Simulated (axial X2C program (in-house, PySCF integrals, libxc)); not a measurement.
Run report: MnP, relativistic diatomic calculation

MnP, single determinant with Ω = 1. Computed at this level: PBE0, two-component X2C with atomic mean-field Coulomb and Gaunt terms, Mn dyall-cv3z, P dyall-v3z (cores contracted) (axial X2C program (in-house, PySCF integrals, libxc)).

**Input file**
```
{"zs": [25, 15], "q": 0, "bas": ["dyall-cv3z", "dyall-v3z"], "levels": ["PBE0", "HF", "M06"], "cc": true, "r0": 2.07, "thr": -2.0, "nmax": 90, "npts": 10, "nst": 2, "ntry": 6}
```

The line is the task of a batch: nuclear charges, charge, bases, the levels to run, a first guess of the distance and further settings. This report covers PBE0 with spin-orbit coupling. The log is that of the reference distance 2.159 Å, started from orbitals converged before.

Hardware: 1 thread of Intel Xeon @ 2.50GHz (Skylake/Cascade Lake), 128 GiB of memory available, shared host.

The run was one of a batch that the task file lists, launched with:
```bash
python <driver script> task.json out
```

**The program's output**
```
two-component X2C + atomic mean field  PBE0
basis functions 154  fitting functions 890  grid points 5078
iter        total energy     max residual
   1      -1500.043430845     1.30e-05
   2      -1500.043430845     2.52e-05
   3      -1500.043430850     8.21e-06
   4      -1500.043430852     5.55e-06
converged
one-electron -2251.60835048  Coulomb 735.58576716  exact exchange -18.51445427  xc functional -57.07058363  nuclear repulsion 91.91359615  atomic mean-field constant -0.34940579
```

**The points of the curve**

```tsv
R (Å)	E (hartree)	dipole (D; origin at the first atom, positive when the second is positive)	highest filled (eV)	lowest empty (eV)
2.030	−1500.039202	−4.21	−5.02	−3.11
2.094	−1500.042511	−4.37	−4.98	−3.07
2.159	−1500.043431	−4.51	−4.94	−3.02
2.235	−1500.042208	−4.64	−4.89	−2.97
2.310	−1500.039177	−4.76	−4.84	−2.94
```

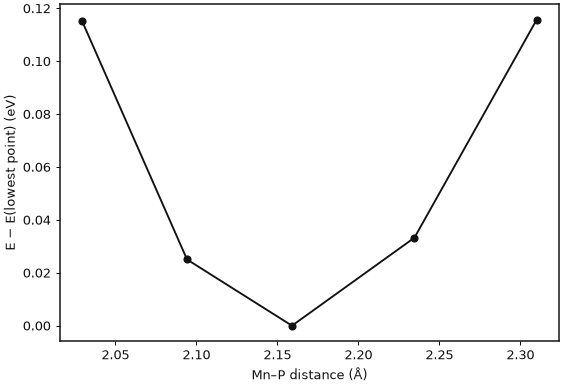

**Figure 1.** Energy at 5 bond lengths, for one set of occupations held fixed; the line joins the points. A polynomial of degree 3 through 5 points gives rₑ = 2.156 Å, ωₑ = 405.8 cm⁻¹ and Bₑ = 0.1831 cm⁻¹. The minimum lies 1.48 eV below Mn + P, each computed as one determinant at the same level.

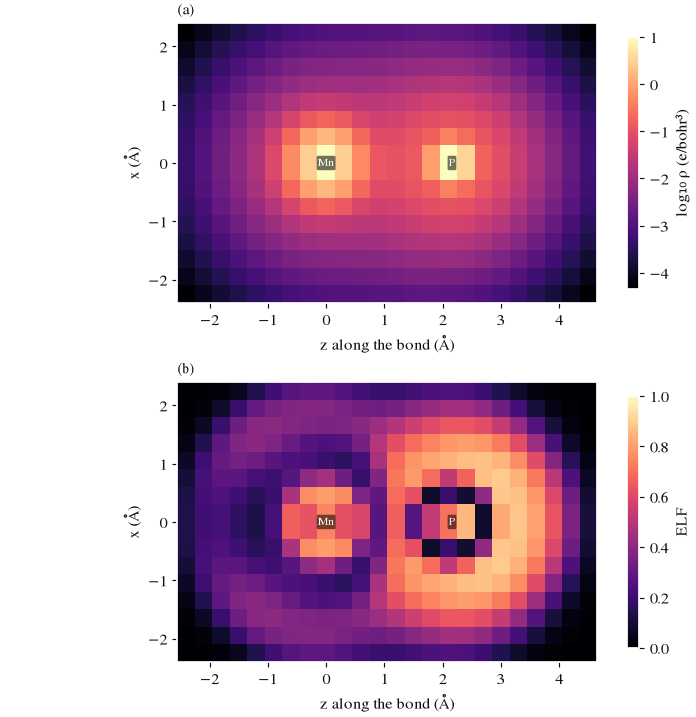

**Figure 2.** (a) electron density on a logarithmic scale; (b) electron localisation function, in a plane that holds the axis, at 2.16 Å, on points 0.3 Å apart (one half computed, the other mirrored); the structure near the nuclei is finer than these points.

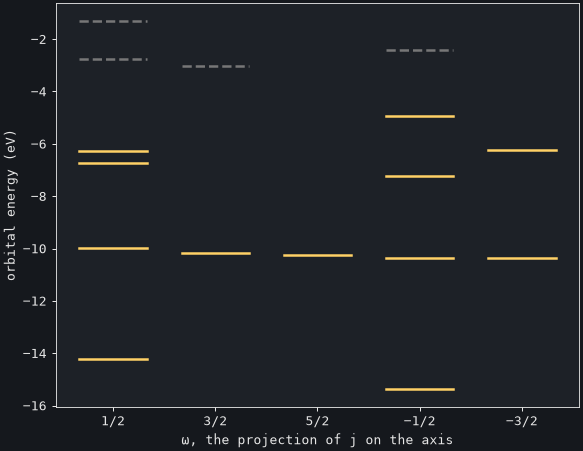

**Figure 3.** Orbital energies near the frontier at 2.16 Å, filled (solid) and empty (dashed). The highest filled spinor (−1/2; 72 % P p, 22 % Mn p) lies at −4.94 eV, the lowest empty one (3/2; 65 % P p, 32 % Mn p) at −3.02 eV.

**Summary**

| quantity | value |
| --- | --- |
| outcome | converged |
| bond length rₑ | 2.156 Å |
| ωₑ | 405.8 cm⁻¹ |
| energy at the minimum | −1500.04343 hartree |
| depth below the fragments | 1.48 eV |
| wall time | 3.8 s |
| peak memory | 0.73 GiB |

**Remarks**

To bear in mind: 5 of the 10 points asked for were kept.
